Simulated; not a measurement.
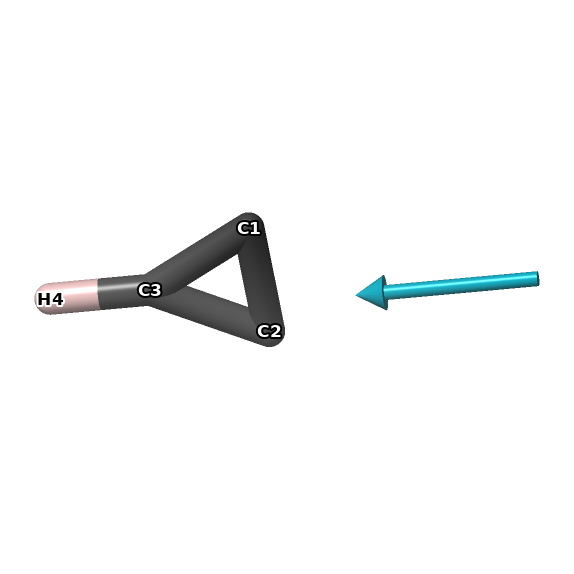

The arrow beside the molecule shows the direction of the dipole moment, from the negative to the positive end (its length means nothing). State: neutral, doublet. Computed geometry: PBE0-D4/def2-TZVP optimisation. No frequency run is at hand to confirm it as a minimum. Level of theory: UKS PBE0-D4/def2-TZVP.

**Estimate the dipole moment.**

2.34 D; it points from the side of C1, C2 to the side of H4 (the outermost atoms at the two ends).

The PBE0-D4/def2-TZVP relaxation behind this (4 atoms in its input) took 9.5 s of wall time on 2 threads of Arm Neoverse V2. The host was shared with other jobs. The program was a development build.
